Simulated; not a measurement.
# Electron–phonon scattering in Re-Os-Os-Re stack of (111) layers, part 3 of 5

Each step names its level of theory.

So far. Step 5 (Lattice stability: q 2×2×1, k 8×8×1): Among the solved wavevectors the lowest mode, translations apart, is 44.6 cm⁻¹, so these are real on this k mesh.

## 6. Coupling and resistivity: q 2×2×1, k 8×8×1, scattering 12×12×1

Level of this step: DFT PBEsol, scalar-relativistic, plane waves, PAW; PAW set soft_1.

The cheapest meshes give a first estimate and the cost of a run.

Input file input.yaml:

```yaml
crystal:
  lattice:
    - [2.6965097024, 0.0, 0.0]
    - [-1.3482548512, 2.3352459038, 0.0]
    - [0.0, 0.0, 37.0736010072]
  atoms:
    - { symbol: Re, position: [0.0, 0.0, 0.1498066046] }
    - { symbol: Os, position: [0.3333333333, 0.6666666667, 0.2060127386] }
    - { symbol: Os, position: [0.6666666667, 0.3333333333, 0.2697112137] }
    - { symbol: Re, position: [0.0, 0.0, 0.3259173477] }
  periodic: [true, true, false]
kpoints:
  mp_grid: { grid: [8, 8, 1] }
hamiltonian:
  xc: pbesol
  pseudopotentials: { kind: paw, paw: { folder: soft_1 }, xc_functional: pbe }
scf:
  occupations: { method: methfessel_paxton, width: 0.2 }
output:
  eigenvalues: true
phonons:
  method: dfpt
  qmesh: [2, 2, 1]
  temperatures: { t_max: 1000, t_step: 50 }
  qpath:
    path:
      - [0.0, 0.0, 0.0]
      - [0.5, 0.0, 0.0]
      - [0.33333333, 0.33333333, 0.0]
      - [0.0, 0.0, 0.0]
    npoints: 10
  electrical_resistivity:
    mesh: [12, 12, 1]
    temperatures: [20.0, 50.0, 77.0, 100.0, 150.0, 200.0, 300.0, 400.0, 600.0, 800.0]
  superconductivity: { mesh: [12, 12, 1], eliashberg_equations: false }
  electron_occupations: "off"
```

Started as:

```
> dft run input.yaml --threads 4 --pin off --max-ram 12288MiB --backend cpu --events-out ev --progress --plain --runs-dir out
```

Numbers of over 12 decimals in the logs are rounded to 6 here.

What it wrote:

```text
[...]
Crystal: 4 atoms, lattice volume = 233.453 Å³
Basis set: ecut = 420 eV, 4617 PW (Γ), exchange–correlation on 40×40×500 points (8 copies of the dense FFT grid, shifted against one another)
Bands: 38, of which v1, the nominal top of the filled ones, is band 31 counted from 1 (30 counted from 0)
Symmetry: 12 space group operations
k-points: 10 of 64 (irreducible under 6 space group operations, time reversal used)
[...]
SCF iter   1: F=—  HF=-43980.347747 eV  |F-HF|=—  |Δ(HF+E_count)|=         —  Δρ=3.48e-2  dr2=5.94e0  ethr=3.10e-3  ⟨swp⟩=15.0  Hψ=2969  notcnv=0
[...]
SCF iter  12: F=-43978.806177 eV  HF=-43978.806177 eV  |F-HF|=1.38e-10  |Δ(HF+E_count)|=   2.43e-9  S|Δr|=    0.00e0  Δρ=5.58e-8  dr2=5.92e-12  ethr=1.00e-12  ⟨swp⟩=20.6  Hψ=3998  notcnv=0
SCF 1 converged in 12 iterations: F = -43978.806177 eV  dr2 = 5.92e-12
[...]
k-points: 10 of 64
SCF iter   1: F=—  HF=-43980.347747 eV  |F-HF|=—  |Δ(HF+E_count)|=         —  Δρ=3.48e-2  dr2=5.94e0  ethr=3.10e-3  ⟨swp⟩=15.0  Hψ=2969  notcnv=0
[...]
SCF iter  12: F=-43978.806177 eV  HF=-43978.806177 eV  |F-HF|=3.64e-11  |Δ(HF+E_count)|=   2.42e-9  S|Δr|=    0.00e0  Δρ=5.58e-8  dr2=5.98e-12  ethr=1.00e-12  ⟨swp⟩=3.9  Hψ=1753  notcnv=0
SCF 2 converged in 12 iterations: F = -43978.806177 eV  dr2 = 5.98e-12
[...]
SCF converged after 12 iterations
[...]
Free energy (F): -43978.806177 eV
[...]
Internal energy: -43978.806104 eV  (E = F + TS)
E sigma→0 (E₀):  -43978.806159 eV
Entropy (-TS):   -0.000073 eV (-0.018 meV/atom)
Fermi energy:    -5.318566 eV
[...]
--- Band table (eV; the first three rows and the last of 10) ---
  k-point 0: bands = [... 27 lower, -7.2160, -7.2160, -6.9866, -6.9866, -5.9026, -4.9710, -4.9142, -4.9142, ... 3 higher]
  k-point 1: bands = [... 27 lower, -7.4172, -6.9582, -6.9307, -6.5241, -6.3541, -5.9901, -5.2956, -5.0919, ... 3 higher]
  k-point 2: bands = [... 27 lower, -7.0991, -7.0781, -6.6051, -6.1756, -5.8291, -5.4085, -4.9633, -4.0694, ... 3 higher]
  k-point 9: bands = [... 27 lower, -6.7056, -6.6239, -6.4652, -4.7541, -4.7199, -3.4959, -3.0990, -3.0239, ... 3 higher]
[...]
ASR residual: 9.837e-5 → 0.000e0 eV/Å²; symmetrization residual: 5.939e-7 eV/Å²
[...]
ASR residual per site (eV/Å²): 4.44e-5 9.69e-5 9.84e-5 4.42e-5
[...]
--- Phonons (arbitrary-q DFPT): 2 irreducible q on the 2×2×1 mesh ---
[...]
interpolated dispersion: 31 rows × 12 modes
[...]
--- Electrical resistivity: potentials and phonons of a 2×2×1 supercell ---
  scattering by harmonic phonons alone, with no dipole-dipole term; scattering by other electrons, impurities, surfaces and spin disorder is left out, and so is spin–orbit coupling
  the resistivity is that of a variational response, whose dependence on the energy is improved iteratively
  tensors lie in the sheet's plane, the Hall coefficient along its normal; that, the resistivity and the plasma energy are of the whole cell, vacuum included; the cell is 37.074 Å high
  at the Fermi level of each mesh (of a tensor half of its trace):
           mesh   spin    states/(eV spin)  plasma energy (eV)         λ      λ_tr    ħω_log (meV)
        12×12×1                     1.3407              4.0175    0.4730    0.4898          15.563
          6×6×1                     1.1752              3.9235    0.4438    0.5229          16.266
          3×3×1                     1.6130              4.5721    0.6638    0.7432          17.556
  resistivity on the deck's mesh, µΩ·cm:
     T (K)       trace/2  mesh converged            xx            yy            zz    lowest order   relaxation time
     20.00     2.4281e-2              no     2.4281e-2     2.4281e-2      0.0000e0       4.8991e-2         3.6097e-2
     50.00      1.3676e0              no      1.3676e0      1.3676e0      0.0000e0        2.0956e0          1.4250e0
     77.00      4.3953e0              no      4.3953e0      4.3953e0      0.0000e0        5.7014e0          4.4089e0
    100.00      7.3014e0              no      7.3014e0      7.3014e0      0.0000e0        8.9164e0          7.2438e0
    150.00      1.3288e1              no      1.3288e1      1.3288e1      0.0000e0        1.5642e1          1.3092e1
    200.00      1.8985e1              no      1.8985e1      1.8985e1      0.0000e0        2.2221e1          1.8666e1
    300.00      3.0351e1              no      3.0351e1      3.0351e1      0.0000e0        3.5519e1          2.9780e1
    400.00      4.1981e1              no      4.1981e1      4.1981e1      0.0000e0        4.9180e1          4.1133e1
    600.00      6.5821e1              no      6.5821e1      6.5821e1      0.0000e0        7.7345e1          6.4395e1
    800.00      8.9662e1              no      8.9662e1      8.9662e1      0.0000e0        1.0607e2          8.7657e1
  sheet resistance at 20 K: 0.06549 Ω
  mean free path at 20 K (of a tensor half of its trace): 10162 nm by what each carries, 8227 by the Fermi surface alone
  sheet resistance at 50 K: 3.689 Ω
[...]
Hall coefficient in a weak field at 50 K (along the normal): 1.146e-9 m³/C (as a tensor it moves by 29.0 % between the two finest meshes); by each state's relaxation time: 1.187e-9 m³/C; by a constant relaxation time: (none: it, or that of a finer mesh, parts from a neighbouring mesh's by over half of the finer one's)
  sheet resistance at 77 K: 11.86 Ω
[...]
sheet resistance at 100 K: 19.69 Ω
[...]
sheet resistance at 150 K: 35.84 Ω
[...]
sheet resistance at 200 K: 51.21 Ω
[...]
sheet resistance at 300 K: 81.87 Ω
[...]
sheet resistance at 400 K: 113.2 Ω
[...]
sheet resistance at 600 K: 177.5 Ω
[...]
sheet resistance at 800 K: 241.8 Ω
[...]
the resistivity times a path that all electrons share, by the Fermi surface of the deck's mesh alone (half of the trace): 1.998e-15 Ω·m²
  not converged in the mesh (λ; λ_tr; the resistivity at 20 K by 20.70 %; the resistivity at 50 K by 5.67 %; the resistivity at 77 K by 10.48 %; the resistivity at 100 K by 13.19 %; the resistivity at 150 K by 17.15 %; the resistivity at 200 K by 18.84 %; the resistivity at 300 K by 19.69 %; the resistivity at 400 K by 19.65 %; the resistivity at 600 K by 19.32 %; the resistivity at 800 K by 19.31 %): between neighbo [...]
  vibrations of 4 cells: unjudged by the run; compare a larger repeat
  the changes of the potential over all sites missed a rigid shift's by 0.18 % (the site terms' by 0.02 %)
  between the force constants' wavevectors the phonons are obtained by Fourier interpolation alone: phonons.electron_occupations is off
--- Superconductivity: potentials and phonons of a 2×2×1 supercell ---
  pairing by harmonic phonons, in the closed forms alone; spin fluctuations are left out, and so is spin–orbit coupling
           mesh         λ    ħω_log (meV)  μ* declared at (meV)
        12×12×1    0.4730          15.563               17.109
          6×6×1    0.4438          16.266               17.451
          3×3×1    0.6638          17.556               18.773
  λ by the species' shares of the modes' patterns: Re 0.2159, Os 0.2571
  transition temperature on the deck's mesh (K), isotropic and anisotropic, restricted to the Fermi surface (FSR) and over the full bandwidth (FBW), and the last with the density of states resolved in a narrower window:
        μ*   McMillan   Allen–Dynes      iso. FSR      iso. FBW    aniso. FSR    aniso. FBW  narrow window
      0.08      2.383         2.433             -             -             -             -              -
      0.10      1.745         1.778             -             -             -             -              -
      0.12      1.214         1.235             -             -             -             -              -
      0.13      0.989         1.006             -             -             -             -              -
      0.14      0.792         0.805             -             -             -             -              -
      0.16      0.476         0.483             -             -             -             -              -
      0.20      0.119         0.120             -             -             -             -              -
  not judged without the Eliashberg equations: between neighbouring meshes, the two finest first, λ moves by 6.17 % and 49.56 %
  vibrations of 4 cells: unjudged by the run; compare a larger repeat
[...]
```

Wall time 2.9 min (4 threads of Arm Neoverse V2, shared host); peak memory 2 GiB; 11 min of CPU time.

This step gave:

| Quantity | Value |
| --- | --- |
| cell height | 37.07 Å |
| sheet resistance 300K | 81.87 Ω/square, mean in the plane |
| resistivity at 300 K | 30.35 μΩ cm, mean of the axes, of the whole cell with its vacuum |
| electron-phonon coupling constant | 0.473 |
| density of states at the Fermi level | 1.341 states/eV a spin and cell |
| logarithmic mean frequency weighted by the coupling | 15.56 meV |
| transport coupling constant λ_tr | 0.4898, 0.4898, 0 (xx, yy, zz) |
| Drude plasma energy | 4.017, 4.017, 0 eV (xx, yy, zz), of the whole cell with its vacuum |
| second-moment phonon energy ħω₂ | 17.11 meV |

Some points of the scattering mesh along the symmetry lines, up to three branches each (those of largest λ), at most 39 rows; the frequencies are those of the scattering step, which can differ from the solved and plainly interpolated ones; single rows converge slowly. Mode couplings:

```
    q1      q2  q3  branch  ħω (meV)     λ_q  half width (meV)
0.1667       0   0       1      7.36  0.0655            0.0149
0.1667       0   0       2      7.54   0.118            0.0281
0.1667       0   0       5     11.69  0.0871            0.0502
0.4167       0   0       2     13.88    0.07            0.0568
0.4167       0   0       4     14.71  0.0754            0.0687
0.4167       0   0       7      19.1  0.0481            0.0739
0.4167  0.1667   0       1      14.9  0.0535            0.0501
0.4167  0.1667   0       3     15.78  0.0854            0.0896
0.4167  0.1667   0       4      16.3  0.0584            0.0654
0.1667  0.1667   0       2     11.91   0.116            0.0695
0.1667  0.1667   0       4     13.28  0.0788            0.0586
0.1667  0.1667   0       7     17.04  0.0581            0.0711
```

Some states were left unconverged by the eigensolver. By its own test the run is not converged in the mesh. λ = 0.473 and 81.9 Ω per square at 300 K. The run's own test puts 20 % between its two finest meshes on the component of the resistivity at 300 K that moves most, so it is not converged.

## 7. Coupling and resistivity: q 3×3×1, k 9×9×1, scattering 18×18×1

The next rung changes the q mesh, which sets the reach of the force constants and couplings; the k mesh of the density and its response; the scattering mesh, which samples the Fermi surface.

input.yaml, the sections that differ from step 6:

```yaml
kpoints:
  mp_grid: { grid: [9, 9, 1] }
phonons:
  method: dfpt
  qmesh: [3, 3, 1]
  temperatures: { t_max: 1000, t_step: 50 }
  qpath:
    path:
      - [0.0, 0.0, 0.0]
      - [0.5, 0.0, 0.0]
      - [0.33333333, 0.33333333, 0.0]
      - [0.0, 0.0, 0.0]
    npoints: 10
  electrical_resistivity:
    mesh: [18, 18, 1]
    temperatures: [20.0, 50.0, 77.0, 100.0, 150.0, 200.0, 300.0, 400.0, 600.0, 800.0]
  superconductivity: { mesh: [18, 18, 1] }
# crystal, hamiltonian, scf, output: as in step 6
```

What it wrote:

```text
[...]
Crystal: 4 atoms, lattice volume = 233.453 Å³
Basis set: ecut = 420 eV, 4617 PW (Γ), exchange–correlation on 40×40×500 points (8 copies of the dense FFT grid, shifted against one another)
Bands: 38, of which v1, the nominal top of the filled ones, is band 31 counted from 1 (30 counted from 0)
Symmetry: 12 space group operations
[...]
gaps at the Fermi level over the full bandwidth under μ* = 0.1, 0.108 K: 0.009 to 0.094 meV
[...]
not converged in the mesh (λ, the transition temperature): between neighbouring meshes, the two finest first, λ moves by 11.68 % and the anisotropic transition temperature over the full bandwidth at μ* = 0.13 by 86.51 %; converged means that the two finest part by at most 2.00 % and 5.00 %
  vibrations of 9 cells: unjudged by the run; compare a larger repeat
[...]
[key lines of the parts left out:]
SCF converged after 13 iterations
Free energy (F): -43978.826337 eV
Fermi energy:    -5.190932 eV
```

The job ended after 7.4 min (4 threads; peak memory 2.7 GiB).

This step gave:

```
zero point energy                                   : 0.1162 eV/cell
highest frequency                                   : 225.5 cm⁻¹
sheet resistance 300K                               : 56.05 Ω/square, mean in the plane
resistivity at 300 K                                : 20.78 μΩ cm, mean of the axes, of the whole cell with its vacuum
electron-phonon coupling constant                   : 0.3347
density of states at the Fermi level                : 1.275 states/eV a spin and cell
logarithmic mean frequency weighted by the coupling : 18.2 meV
transport coupling constant λ_tr                    : 0.3583, 0.3583, 0 (xx, yy, zz)
Drude plasma energy                                 : 4.288, 4.288, 0 eV (xx, yy, zz), of the whole cell with its vacuum
second-moment phonon energy ħω₂                     : 19.85 meV
```

The self-energy step met imaginary modes, so this run fell back to plain Fourier phonons and is not comparable with runs that kept it. Some states were left unconverged by the eigensolver. By its own test the run is not converged in the mesh. λ = 0.335 and 56.0 Ω per square at 300 K, against 0.473 and 81.9 in the run with q 2×2×1, k 8×8×1, scattering 12×12×1 (-29.2 % and -31.5 %). N(E_F) moves by -4.9 % and the coupling-weighted phonon energy by +16.0 %; λ goes as N/ω², which would give -29.3 % if the matrix elements stayed. The run's own test puts 36 % between its two finest meshes on the component of the resistivity at 300 K that moves most, more than that change. By the run's own test λ moves by 12 % between its two finest scattering meshes.

## 8. Relaxing tightly for phonons (PBEsol+D4, PAW)

The cell is relaxed again with the dispersion correction; in a dense metal this tests the correction and need not improve the cell.

This step: DFT PBEsol+D4, scalar-relativistic, plane waves, PAW; PAW set soft_1.

Input file input.yaml:

```yaml
crystal:
  lattice:
    - [2.6962868999, 0.0, 0.0]
    - [-1.34814345, 2.3350529512, 0.0]
    - [0.0, 0.0, 37.0736010072]
  atoms:
    - { symbol: Re, position: [0.0, 0.0, 0.1498005663] }
    - { symbol: Os, position: [0.3333333333, 0.6666666667, 0.2060408702] }
    - { symbol: Os, position: [0.6666666667, 0.3333333333, 0.2696830821] }
    - { symbol: Re, position: [0.0, 0.0, 0.325923386] }
  periodic: [true, true, false]
kpoints:
  mp_grid: { grid: [12, 12, 1] }
hamiltonian:
  xc: pbesol
  dispersion: d4
  pseudopotentials: { kind: paw, paw: { folder: soft_1 }, xc_functional: pbe }
scf:
  occupations: { method: methfessel_paxton, width: 0.2 }
output:
  forces: true
  stress: true
  eigenvalues: true
relax:
  adjacent_minimum: "off"
  f_tol: 0.001
  max_steps: 60
  cell: { stress_2d_tol: 0.002 }
```

What it wrote:

```text
[the first part of the log is left out]
  E_ewald      = 171473.485354
  E_disp       = -1.201700  (pairwise vdW)
  E_core_change = 0.962649  (= ΣΔE_core)
  E_smearing   = 0.000097  (= −TS)
  E_closure    = -0.000000  (closes the sum)
  Σ components = -43979.985379   (vs F -43979.985379, Δ=0.00e0)
[...]
--- 2D stress c σ (N/m, compression-positive) ---
        0.000048      -0.000000       0.000000
        0.000000       0.000048       0.000000
        0.000000       0.000000       0.000000
  P = ½ c Tr σ = 0.0000 N/m
--- Band table (eV; the first three rows and the last of 19) ---
[...]
--- Relaxed structure (6 steps of the walk, 5 accepted, 2 SCFs on fresh bases) ---
[...]
cell:  # Å, volume = 232.1083 Å³
    - [2.688733, 2.878664439686849e-11, 0]
    - [-1.344366, 2.328511, 0]
    - [0, 0, 37.0736010072]
  atoms:
    - { symbol: Re, position: [1.584826572661643e-19, 0, 0.149980] }
    - { symbol: Os, position: [0.333333, 0.666667, 0.206207] }
    - { symbol: Os, position: [0.666667, 0.333333, 0.269517] }
    - { symbol: Re, position: [-1.5848265726616275e-19, 0, 0.325744] }
```

Wall time 30 s (4 threads); peak memory 0.66 GiB.

Step by step:

```
step  energy less that of the first step (eV)  largest force component (eV/Å)  volume (Å³)
   1                                   0.0000                          0.1007       233.41
   2                                   0.0102                          0.2735       230.07
   3                                  -0.0042                          0.0082       232.13
   4                                  -0.0042                          0.0032       232.11
   5                                  -0.0042                          0.0009       232.11
   6                                  -0.0040                          0.0008       232.11
   7                                  -0.0040                          0.0000       232.11
   8                                  -0.0040                          0.0000       232.11
```

The log counts 2 steps on a newly chosen plane-wave basis, not all of them marked here; energy and pressure can jump at such steps. Relaxation step 2 was tried and not accepted.

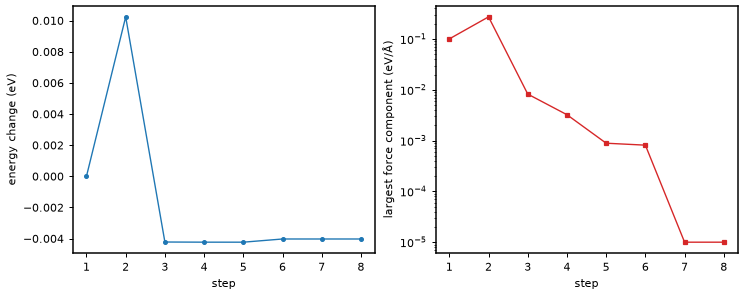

Energy and largest force along the relaxation.

```
cell as run  before  after  change
      a (Å)   2.696  2.689  -0.3 %
      b (Å)   2.696  2.689  -0.3 %
```

Final coordinates:

```xyz
4
Lattice="2.6887 0.0000 0.0000 -1.3444 2.3285 0.0000 0.0000 0.0000 37.0736" Properties=species:S:1:pos:R:3
Re    0.0000    0.0000    5.5603
Os    0.0000    1.5523    7.6448
Os    1.3444    0.7762    9.9920
Re    0.0000    0.0000   12.0765
```

[end of part 3 of 5]

[Logs are printed without paths, hosts, clocks, repeated set-up lines and the standing remarks that a program may print on its own settings, such as how far it seeks lower states.]

[Hosts, paths, dates, database ids (printed as entryN), source tags and the programs' standing remarks are cut or masked in the printed files.]
